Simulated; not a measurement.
# Stretching the Na chain started as a zigzag

Wanted: energy, moment and open channels of the Na chain started as a zigzag from 12 % compression to 30 % stretch.

Method: DFT PBE, plane waves, PAW; relaxation of a chain's period, in the first sound run; inputs show where later runs differ.

## Step 1: Starting point

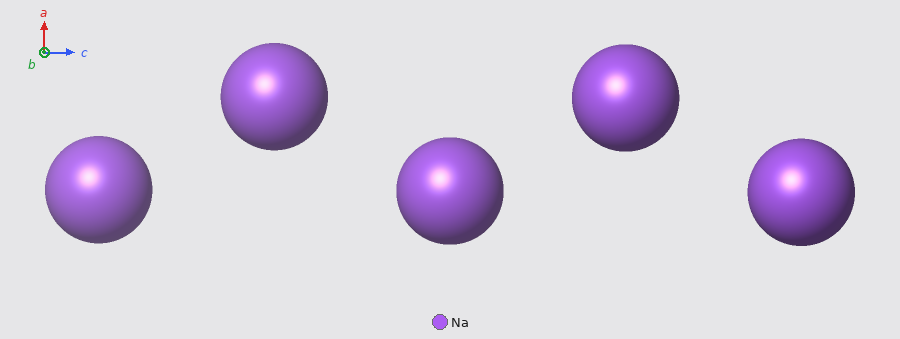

The cell as given, from the side, with the c axis across the page (sodium purple). 1×1×2 cells are drawn. Some periodic images of atoms are drawn too.

The cell holds 2 atoms: 2 Na. Cell: a = 9.000 Å, b = 7.500 Å, c = 5.570 Å, α = 90.0°, β = 90.0°, γ = 90.0°. Vacuum lies along a and b. The structure's axis is c.

## Step 2: Relaxation of atoms and period

Band widths follow the bond lengths, so the chain is relaxed first. The atoms and the third cell vector are free; the box across stays fixed as vacuum. Moments are seeded so that a magnetic state can form if it lies lower. A Fermi-Dirac smearing is set since the result may be a metal. The pressure printed is a third of the stress's trace over the whole box, vacuum included; only the stress along the axis is relaxed.

input.yaml reads:

```yaml
crystal:
  lattice:
    - [9.0, 0.0, 0.0]
    - [0.0, 7.5, 0.0]
    - [0.0, 0.0, 5.5696334158]
  atoms:
    - { symbol: Na, position: [0.417738149, 0.5, 0.0], spin: 0.5 }
    - { symbol: Na, position: [0.582261851, 0.5, 0.5], spin: 0.5 }
magnetization:
  spin_polarized: true
kpoints:
  mp_grid: { grid: [1, 1, 15] }
scf:
  occupations: { method: fermi_dirac, width: 0.05 }
hamiltonian:
  xc: pbe
relax:
  cell: { fix: [a, b, alpha, beta, gamma] }
  max_steps: 60
```

The run is started by

```bash
> dft run input.yaml --threads 4 --pin off --max-ram 8192MiB --backend cpu --events-out ev --progress --plain --runs-dir out
```

Numbers of over 12 decimals in the logs are rounded to 6 here.

The program printed:

```text
Engine: dft, aarch64-unknown-linux-gnu
Pseudopotentials: kind: paw
Pseudopotential: Na, paw, valence charge 9, recommended cutoff 420 eV (normal), Na.paw
Functional definition: PBE
  parameter kappa = 0.804
  parameter beta = 0.066725
  exchange = pbe_x(kappa = kappa, mu = beta*pi^2/3)
  correlation = pbe_c(beta = beta)
Crystal: 2 atoms, lattice volume = 375.950 Å³
Basis set: ecut = 420 eV, 7369 PW (Γ), exchange–correlation on 128×108×80 points (8 copies of the dense FFT grid, shifted against one another)
Bands: 14, of which v1, the nominal top of the filled ones, is band 9 counted from 1 (8 counted from 0)
Symmetry: 8 space group operations
Space group: Pmma (ITA 51), of the structure as read, at distance tolerance 7.2e-5 Å
Magnetic group: BNS 51.289 (UNI 387), of the structure as read, at distance tolerance 7.2e-5 Å
k-points: 8 of 15
Non-local potential: Na, projectors of the file, l = 0: 3, l = 1: 2, l = 2: 1
PAW form: soft (Blöchl's): semilocal exchange-correlation on the pseudo side does not see the compensation charge
PAW one-centre angular grid: Na, 110 points (default); XC on 64 Gauss nodes
Initial density: superposition of atomic densities (neutral atoms: chi_scale 0, normalization atom)
Starting moments: Σ|m| = 1 μB on 2 of 2 sites
Initial wavefunctions: pseudopotential atomic-orbital guess
Functional: x = pbe(κ = 0.804, μ = 0.219515), c = pbe(β = 0.066725)
iter 1 solved again at ethr=6.63e-4 eV; its pass at ethr=3.10e-3 eV (dr2=1.19e-1 eV) is discarded
SCF iter   1: F=—  HF=-2971.674989 eV  |F-HF|=—  |Δ(HF+E_count)|=         —  Δρ=1.61e-2 (↑1.61e-2 ↓1.53e-2)  dr2=1.22e-1  dr2_m=8.46e-1  M=0.023 μB ∫|m|=0.060 μB  β_m=0.30  ethr=6.63e-4  ⟨swp⟩=1.0  Hψ=1628  notcnv=0
preconditioner: auto → Resta (q_TF=auto, 1.644 Å⁻¹)  ε∞=1.8  [insulator: Δε(μ)=0.220 eV  Ē_g=3.078 eV  σ=0.050 eV  W_gap=0.80  n_scr=32 (ndim 8)  ℏωp=2.7 eV  f_vac=0.552  D(μ)=0.56/eV (n_scr^D=0)  ε∞_Penn≈1.8  vacuum switching on, ρ_ref=6.9e-4 e/Å³]
spin=Collinear: Resta preconditioning applied to the charge; magnetization (m = ρ↑ − ρ↓) channel mixes plain (no charge-response kernel on spin).
SCF iter   2: F=—  HF=-2971.761908 eV  |F-HF|=—  |Δ(HF+E_count)|=   8.69e-2  Δρ=1.14e-2 (↑1.14e-2 ↓1.10e-2)  dr2=6.43e-2  dr2_m=4.28e-1  M=0.015 μB ∫|m|=0.044 μB  β_m=0.30  ethr=6.63e-4  ⟨swp⟩=1.9  Hψ=256  notcnv=0
SCF iter   3: F=—  HF=-2971.806659 eV  |F-HF|=—  |Δ(HF+E_count)|=   4.48e-2  Δρ=8.09e-3 (↑7.80e-3 ↓8.09e-3)  dr2=8.77e-4  dr2_m=2.18e-1  M=0.010 μB ∫|m|=0.032 μB  β_m=0.30  ethr=3.57e-4  ⟨swp⟩=3.8  Hψ=412  notcnv=0
SCF iter   4: F=—  HF=-2971.831210 eV  |F-HF|=—  |Δ(HF+E_count)|=   2.46e-2  Δρ=5.72e-3 (↑5.60e-3 ↓5.72e-3)  dr2=4.41e-4  dr2_m=1.10e-1  M=0.007 μB ∫|m|=0.023 μB  β_m=0.30  ethr=4.87e-6  ⟨swp⟩=2.5  Hψ=431  notcnv=0
SCF iter   5: F=—  HF=-2971.844016 eV  |F-HF|=—  |Δ(HF+E_count)|=   1.28e-2  Δρ=4.05e-3 (↑4.05e-3 ↓4.01e-3)  dr2=9.90e-5  dr2_m=5.60e-2  M=0.005 μB ∫|m|=0.017 μB  β_m=0.30  ethr=2.45e-6  ⟨swp⟩=2.7  Hψ=442  notcnv=0
SCF iter   6: F=—  HF=-2971.850536 eV  |F-HF|=—  |Δ(HF+E_count)|=   6.52e-3  Δρ=2.88e-3 (↑2.87e-3 ↓2.88e-3)  dr2=4.04e-5  dr2_m=2.85e-2  M=0.004 μB ∫|m|=0.013 μB  β_m=0.30  ethr=5.50e-7  ⟨swp⟩=2.0  Hψ=418  notcnv=0
Mixer restart at iter 6: flushing history
spin-set hold released at iteration 6 (site moments contracting): the magnetisation degrees of freedom join the quasi-Newton model from the next iteration; the mixer history was flushed
SCF iter   7: F=—  HF=-2971.853882 eV  |F-HF|=—  |Δ(HF+E_count)|=   3.35e-3  Δρ=2.06e-3 (↑2.05e-3 ↓2.06e-3)  dr2=2.45e-5  dr2_m=1.45e-2  M=0.003 μB ∫|m|=0.009 μB  β_m=0.65  ethr=2.24e-7  ⟨swp⟩=2.0  Hψ=368  notcnv=0
SCF iter   8: F=—  HF=-2971.857536 eV  |F-HF|=—  |Δ(HF+E_count)|=   3.65e-3  Δρ=2.31e-5 (↑2.30e-5 ↓2.31e-5)  dr2=1.15e-6  dr2_m=1.78e-6  M=0.000 μB ∫|m|=0.001 μB  β_m=0.82  ethr=1.36e-7  ⟨swp⟩=2.1  Hψ=423  notcnv=0
SCF iter   9: F=—  HF=-2971.857598 eV  |F-HF|=—  |Δ(HF+E_count)|=   6.20e-5  Δρ=5.69e-6 (↑5.69e-6 ↓5.52e-6)  dr2=2.78e-7  dr2_m=9.78e-8  M=0.000 μB ∫|m|=0.000 μB  β_m=0.91  ethr=6.42e-9  ⟨swp⟩=2.4  Hψ=375  notcnv=0
SCF iter  10: F=—  HF=-2971.857618 eV  |F-HF|=—  |Δ(HF+E_count)|=   1.94e-5  Δρ=6.72e-7 (↑6.72e-7 ↓4.63e-7)  dr2=1.82e-8  dr2_m=3.19e-10  M=0.000 μB ∫|m|=0.000 μB  β_m=0.96  ethr=5.56e-10  ⟨swp⟩=4.8  Hψ=608  notcnv=0
SCF iter  11: F=-2971.857619 eV  HF=-2971.857619 eV  |F-HF|=1.29e-8  |Δ(HF+E_count)|=   1.55e-6  Δρ=2.40e-7 (↑2.16e-7 ↓2.40e-7)  dr2=4.49e-10  dr2_m=1.14e-12  M=-0.000 μB ∫|m|=0.000 μB  ethr=1.01e-10  ⟨swp⟩=4.0  Hψ=530  notcnv=0
WARN: the starting moments were not kept: the SCF closed with an absolute magnetisation of 1.8e-6 μB, where they sum to 1 μB in size (2 sites). That is at most 0.1 of that sum. Measured as dr2_m measures the in/out step, that magnetisation stands 1.1e-13 eV from none, at or under the dr2_threshold of 1.0e-7 eV: it is no larger than a step whose dr2_m would equal this threshold. The system may hold no moment; this SCF [...]
SCF 1 converged in 11 iterations: F = -2971.857619 eV  dr2 = 4.49e-10
  greatest PAW one-centre occupation: 0.999 electrons in one spin orbital (limit 2), on the Na atom at site 1 (counted from 0), in its partial waves of l = 0
relax step   1: F+E_penalty+E_count = -2971.85761919 eV  Δ(F+E_penalty+E_count) = +0.000e0 eV  max|allowed force component| = 2.030e-1 eV/Å  Δτ_max = 0.0000 Å  P = -0.069 GPa  Ω = 375.950 Å³  fix = [a, b, alpha, beta, gamma]  reactions: a -0.026, b -0.353 GPa  (11 SCF iters, dr2 threshold 1.00e-7 eV, accepted)
Crystal: 2 atoms, lattice volume = 374.390 Å³
Basis set: ecut = 420 eV, 7349 PW (Γ), exchange–correlation on 128×108×80 points (8 copies of the dense FFT grid, shifted against one another)
Initial density: handed on by an earlier stage of this run
Starting moments: Σ|m| = 1 μB on 2 of 2 sites; this step starts from the density that it was given
Initial wavefunctions: those handed on with the density
iter 1 solved again at ethr=1.21e-6 eV; its pass at ethr=3.10e-3 eV (dr2=2.17e-4 eV) is discarded
SCF iter   1: F=—  HF=-2971.863535 eV  |F-HF|=—  |Δ(HF+E_count)|=         —  Δρ=2.17e-3 (↑2.17e-3 ↓2.12e-3)  dr2=2.83e-4  dr2_m=1.57e-2  M=-0.000 μB ∫|m|=0.010 μB  β_m=0.30  ethr=1.21e-6  ⟨swp⟩=2.7  Hψ=1713  notcnv=0
preconditioner: auto → Resta (q_TF=auto, 1.645 Å⁻¹)  ε∞=1.8  [insulator: Δε(μ)=0.324 eV  Ē_g=2.991 eV  σ=0.050 eV  W_gap=0.92  n_scr=32 (ndim 8)  ℏωp=2.7 eV  f_vac=0.578  D(μ)=0.39/eV (n_scr^D=0)  ε∞_Penn≈1.8  vacuum switching on, ρ_ref=6.5e-4 e/Å³]
[...]
SCF 3 converged in 8 iterations: F = -2971.923314 eV  dr2 = 2.64e-10
relax step   3: F+E_penalty+E_count = -2971.92331355 eV  Δ(F+E_penalty+E_count) = -4.651e-2 eV  max|allowed force component| = 5.268e-2 eV/Å  Δτ_max = 0.1934 Å  P = -0.231 GPa  Ω = 367.986 Å³  energy of the carried Pulay correction = +2.301e-5 eV  fix = [a, b, alpha, beta, gamma]  reactions: a -0.172, b -0.369 GPa  (8 SCF iters, dr2 threshold 2.00e-7 eV, accepted)
[...]
relax step   4: F+E_penalty+E_count = -2971.95253314 eV  Δ(F+E_penalty+E_count) = -2.922e-2 eV  max|allowed force component| = 5.109e-3 eV/Å  Δτ_max = 0.1455 Å  P = -0.298 GPa  Ω = 349.189 Å³  energy of the carried Pulay correction = +7.932e-5 eV  fix = [a, b, alpha, beta, gamma]  reactions: a -0.292, b -0.389 GPa  (7 SCF iters, dr2 threshold 1.73e-7 eV, accepted)
[...]
relax step   5: F+E_penalty+E_count = -2971.97291245 eV  Δ(F+E_penalty+E_count) = -2.038e-2 eV  max|allowed force component| = 2.698e-2 eV/Å  Δτ_max = 0.0848 Å  P = -0.324 GPa  Ω = 330.997 Å³  energy of the carried Pulay correction = +1.367e-4 eV  fix = [a, b, alpha, beta, gamma]  reactions: a -0.379, b -0.407 GPa  (8 SCF iters, dr2 threshold 1.13e-7 eV, accepted)
[...]
relax step   6: F+E_penalty+E_count = -2971.98657999 eV  Δ(F+E_penalty+E_count) = -1.367e-2 eV  max|allowed force component| = 2.195e-2 eV/Å  Δτ_max = 0.0475 Å  P = -0.311 GPa  Ω = 312.687 Å³  energy of the carried Pulay correction = +1.975e-4 eV  fix = [a, b, alpha, beta, gamma]  reactions: a -0.426, b -0.423 GPa  (7 SCF iters, dr2 threshold 8.57e-8 eV, accepted)
[...]
relax step   7: F+E_penalty+E_count = -2971.98903339 eV  Δ(F+E_penalty+E_count) = -2.453e-3 eV  max|allowed force component| = 1.515e-3 eV/Å  Δτ_max = 0.0038 Å  P = -0.282 GPa  Ω = 304.324 Å³  energy of the carried Pulay correction = +2.264e-4 eV  fix = [a, b, alpha, beta, gamma]  reactions: a -0.409, b -0.429 GPa  (7 SCF iters, dr2 threshold 3.01e-8 eV, accepted)
Basis set: ecut = 420 eV, 5957 PW (Γ), exchange–correlation on 128×108×64 points (8 copies of the dense FFT grid, shifted against one another)
Initial wavefunctions: pseudopotential atomic-orbital guess (no wavefunctions were taken with the density)
iter 1 solved again at ethr=9.96e-8 eV; its pass at ethr=3.10e-3 eV (dr2=1.79e-5 eV) is discarded
SCF iter   1: F=—  HF=-2971.988391 eV  |F-HF|=—  |Δ(HF+E_count)|=         —  Δρ=3.49e-5 (↑3.49e-5 ↓3.49e-5)  dr2=1.79e-6  dr2_m=8.84e-12  M=-0.000 μB ∫|m|=0.000 μB  β_m=0.30  ethr=9.96e-8  ⟨swp⟩=3.2  Hψ=1896  notcnv=0
preconditioner: auto → Resta (q_TF=auto, 1.703 Å⁻¹)  ε∞=2.0  [insulator: Δε(μ)=0.446 eV  Ē_g=2.985 eV  σ=0.050 eV  W_gap=0.98  n_scr=26 (ndim 8)  ℏωp=3.0 eV  f_vac=0.527  D(μ)=0.15/eV (n_scr^D=0)  ε∞_Penn≈2.0]
spin=Collinear: Resta preconditioning applied to the charge; magnetization (m = ρ↑ − ρ↓) channel mixes plain (no charge-response kernel on spin).
SCF iter   2: F=—  HF=-2971.988392 eV  |F-HF|=—  |Δ(HF+E_count)|=   1.51e-6  Δρ=2.38e-5 (↑2.38e-5 ↓2.38e-5)  dr2=7.93e-7  dr2_m=4.67e-12  M=-0.000 μB ∫|m|=0.000 μB  β_m=0.55  ethr=9.94e-9  ⟨swp⟩=1.8  Hψ=300  notcnv=0
SCF iter   3: F=—  HF=-2971.988394 eV  |F-HF|=—  |Δ(HF+E_count)|=   2.08e-6  Δρ=3.80e-6 (↑3.80e-6 ↓3.79e-6)  dr2=2.43e-8  dr2_m=1.64e-13  M=-0.000 μB ∫|m|=0.000 μB  β_m=0.65  ethr=4.40e-9  ⟨swp⟩=3.0  Hψ=390  notcnv=0
SCF iter   4: F=—  HF=-2971.988394 eV  |F-HF|=—  |Δ(HF+E_count)|=   6.52e-8  Δρ=1.42e-7 (↑1.42e-7 ↓1.42e-7)  dr2=5.87e-10  dr2_m=3.59e-15  M=-0.000 μB ∫|m|=0.000 μB  β_m=0.83  ethr=1.35e-10  ⟨swp⟩=3.0  Hψ=336  notcnv=0
SCF iter   5: F=—  HF=-2971.988394 eV  |F-HF|=—  |Δ(HF+E_count)|=   1.92e-8  Δρ=2.22e-8 (↑2.18e-8 ↓2.22e-8)  dr2=3.16e-11  dr2_m=1.09e-15  M=0.000 μB ∫|m|=0.000 μB  β_m=0.91  ethr=3.26e-12  ⟨swp⟩=2.0  Hψ=240  notcnv=0
SCF iter   6: F=-2971.988394 eV  HF=-2971.988394 eV  |F-HF|=1.14e-11  |Δ(HF+E_count)|=  6.18e-11  Δρ=6.11e-9 (↑6.09e-9 ↓6.11e-9)  dr2=3.10e-12  dr2_m=2.38e-17  M=-0.000 μB ∫|m|=0.000 μB  ethr=1.00e-12  ⟨swp⟩=5.1  Hψ=748  notcnv=0
the starting moments were not kept: the SCF closed with an absolute magnetisation of 3.4e-8 μB, where they sum to 1 μB in size (2 sites). That is at most 0.1 of that sum. Measured as dr2_m measures the in/out step, that magnetisation stands 7.2e-17 eV from none, at or under the dr2_threshold of 2.0e-11 eV: it is no larger than a step whose dr2_m would equal this threshold.
SCF 8 converged in 6 iterations: F = -2971.988394 eV  dr2 = 3.10e-12
relax step   8: F+E_penalty+E_count = -2971.98839427 eV  Δ(F+E_penalty+E_count) = +6.391e-4 eV  max|allowed force component| = 1.652e-3 eV/Å  Δτ_max = 0.0000 Å  P = -0.282 GPa  Ω = 304.324 Å³  fix = [a, b, alpha, beta, gamma]  reactions: a -0.408, b -0.428 GPa  stress off target by 8.80e-3 GPa on what of the cell is left free  SCF on the basis re-selected at this cell (its energy is not comparable with the rows above)  (6 SCF iters)
basis re-selected at this cell: Δ(F+E_penalty+E_count) = +6.391e-4 eV, ΔP = +0.001 GPa vs the last step (what re-selecting the basis moved, of the pressure what is left beyond the Pulay correction that the steps carried, after the strain that the cell walked since its last selection, with what the two solves' SCF thresholds leave and, on support functions, any second-order correction that the steps lacked; it is no measure of the basis error at this ecutwfc). The dense FFT grid was sized anew with the basis: this SCF ran on 64×54×32 points, the steps before it on 64×54×40, so part of this shift can come from that change (see relax.cell in the input reference). [rest of the remark cut]
SCF converged after 6 iterations
Magnetization: -0.0000 μB (9.0000 up, 9.0000 down)
Absolute magnetization: 0.0000 μB (∫|ρ↑−ρ↓|, with the PAW one-centre terms)
Spin contamination: 0.0000 ħ² per cell (⟨S²⟩ above its minimum at these occupations)
Per-site moments (μB) at R_I (Å): [(-1.273153547909497e-9, 1.400448), (-1.273153696199278e-9, 1.400448)]
Free energy (F): -2971.988394 eV
Harris-Foulkes:  -2971.988394 eV  (|F-HF|=1.14e-11)
Internal energy: -2971.986237 eV  (E = F + TS)
E sigma→0 (E₀):  -2971.987316 eV
Entropy (-TS):   -0.002157 eV (-1.079 meV/atom)
Fermi energy:    -1.125159 eV
--- Per-component energies (eV) ---
  E_band       = -549.519944
  E_kinetic    = 238.948623
  E_local      = -3951.098609  (includes V_loc(G=0)·N_el)
  E_nonlocal   = 230.017111
  E_hartree    = 1554.644058
  E_xc         = -75.197472
  E_vxc        = -96.557677  (∫ρ·V_xc dr)
  E_paw        = -526.411666  (= ΣΔE_a)
  E_vpaw       = -80.117389  (= ΣTr[D̂ρ^β])
  E_aug_tail   = -0.000062  (compensation charges beyond the density's cutoff)
  E_ewald      = -442.888220
  E_smearing   = -0.002157  (= −TS)
  E_closure    = -0.000000  (closes the sum)
  Σ components = -2971.988394   (vs F -2971.988394, Δ=0.00e0)
--- Forces (eV/Å), atoms counted from 1 ---
  atom   1  Na     0.00165225     0.00000000    -0.00000000
  atom   2  Na    -0.00165225     0.00000000     0.00000000
  max |Σ_I F_I| component: 0.00e0 eV/Å
--- Stress (GPa, compression-positive) ---
       -0.408183      -0.000000       0.000000
       -0.000000      -0.427777       0.000000
        0.000000       0.000000      -0.008797
  P = ⅓ Tr σ = -0.2816 GPa (-2.816 kbar)
--- Relaxed structure (7 steps of the walk, 7 accepted, 1 SCFs on fresh bases) ---
  F+E_penalty+E_count = -2971.98839427 eV   max|allowed force component| = 1.652e-3 eV/Å   (the final SCF, on the basis selected at the relaxed cell)
  cell:  # Å, volume = 304.3244 Å³
    - [9.0, 0.0, 0.0]
    - [0.0, 7.5, 0.0]
    - [0.0, 0.0, 4.508509]
  atoms:
    - { symbol: Na, position: [0.358966, 0.5, 0.0] }
    - { symbol: Na, position: [0.641034, 0.5, 0.500000] }
```

Elapsed: 31 s, on 4 threads of Arm Neoverse V2, shared host; peak memory 0.53 GiB.

Relaxation path:

```csv
step,energy less that of the first step (eV),largest force component (eV/Å),pressure (GPa),volume (Å³)
1,0.0000,0.2030,-0.07,375.95
2,-0.0192,0.1751,-0.10,374.39
3,-0.0657,0.0527,-0.23,367.99
4,-0.0949,0.0051,-0.30,349.19
5,-0.1153,0.0270,-0.32,331.00
6,-0.1290,0.0220,-0.31,312.69
7,-0.1314,0.0015,-0.28,304.32
8*,-0.1308,0.0017,-0.28,304.32
```

Relaxation steps marked * repeat the geometry before them on a plane-wave basis chosen anew for their cell, so energy and pressure can jump there.

The run keeps the 8 symmetry operations that it works with, so distortions that break them were not tested.

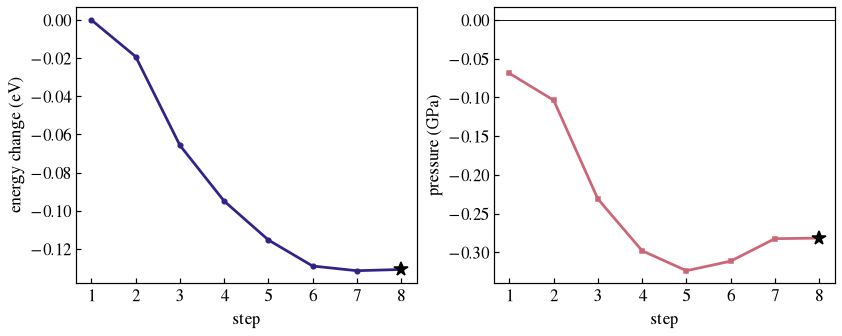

Energy and pressure along the relaxation. Stars mark steps on a basis chosen anew.

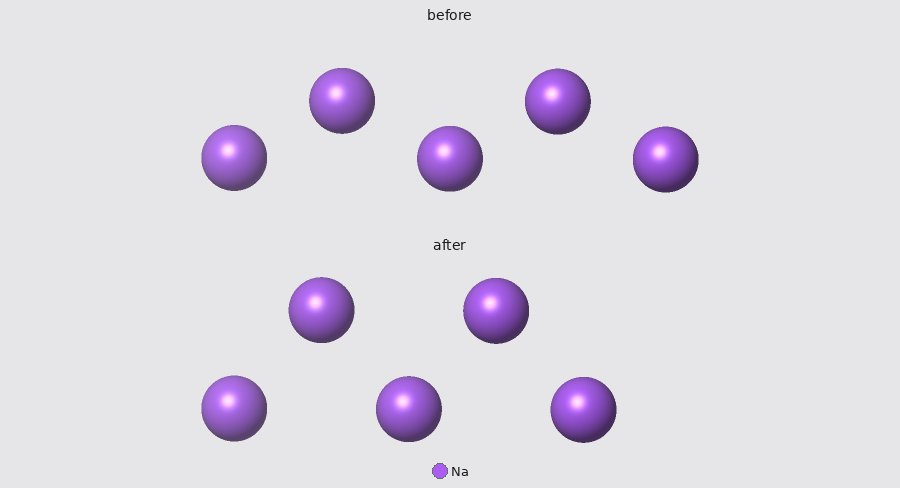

The structure before and after the relaxation, drawn at the same scale.

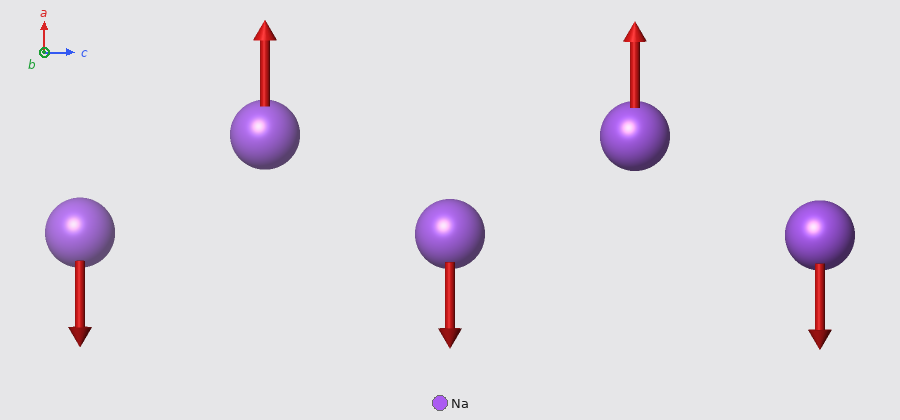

Displacements in the relaxation, exaggerated, measured against the changing cell; the longest in the cell stands for 0.53 Å. 1×1×2 cells are drawn. Some periodic images of atoms are drawn too.

```csv
cell as run,before,after,change
c (Å),5.570,4.509,-19.1 %
```

The atoms that moved most (Å, along periodic axes as changes of fractional coordinates times the final cell, across vacuum about the mean position):

```csv
atom,dx,dy,dz,length
Na1,-0.529,0.000,0.000,0.529
Na2,0.529,0.000,0.000,0.529
```

Final coordinates:

```xyz
2
Lattice="9.0000 0.0000 0.0000 0.0000 7.5000 0.0000 0.0000 0.0000 4.5085" Properties=species:S:1:pos:R:3
Na    3.2307    3.7500    0.0000
Na    5.7693    3.7500    2.2543
```

This step gave:

```yaml
energy_at_zero_smearing: -2971.9873 eV
cell_length_along_the_wire: 4.509 Å
```

The cell's length comes to 4.509 Å with no moment. That is -19 % against the start, more than a small adjustment.

The cell shrank by 19.1 % in its periodic edges. First to last step the energy falls by 0.131 eV, across changes of basis; the largest move, 0.53 Å, is that of Na1 and 1 other atom alike.

[end of part 1 of 4]

[Logs are printed without paths, hosts, clocks, repeated set-up lines and the standing remarks that a program may print on its own settings, such as how far it seeks lower states.]

[Hosts, paths, dates, database ids (printed as entryN), source tags and the programs' standing remarks are cut or masked in the printed files.]
